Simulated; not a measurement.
# The crystal structure of Ca₂Si

Ca₂Si (space group P4/nmm, No. 129); a = 4.708 Å and c = 7.553 Å. The picture shows the structure after relaxing cell and atoms with PBEsol.

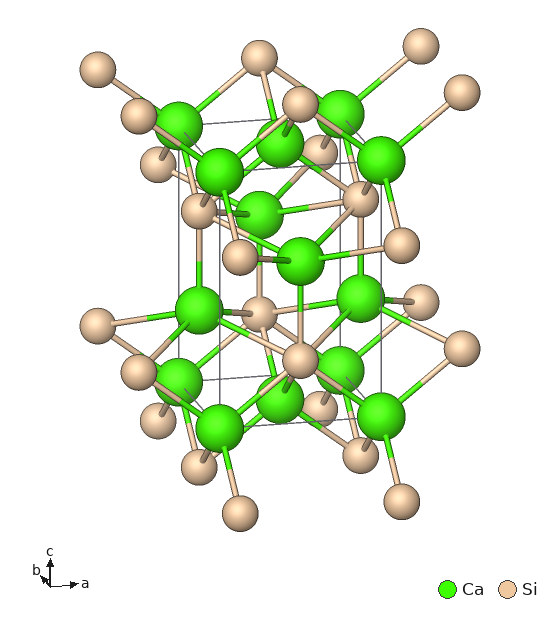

Thin lines mark the conventional cell. Atoms beyond the cell are drawn where they complete the neighbours of those inside.

Of the 4 Ca atoms in the cell, 2 have five Si neighbours, one at 2.92 Å and four at 3.47 Å, at the corners of a distorted square pyramid. The other 2 have four Si neighbours, 2.98 Å away, at the corners of a tetrahedron. Each Si is bound to nine Ca. Taken together, the bonds run through the whole crystal in three dimensions.

The conventional cell holds 2 formula units in 167.4 Å³, which makes a density of 2.15 g/cm³. The structure was constructed for the calculation and doesn't come from an experiment.

Cost of the run (cell relaxation, PBEsol, Ca2Si, 6 atoms, k-mesh 8×8×4, cutoff 420 eV): 10 s of wall time on 8 threads of Arm Neoverse V2, shared host.
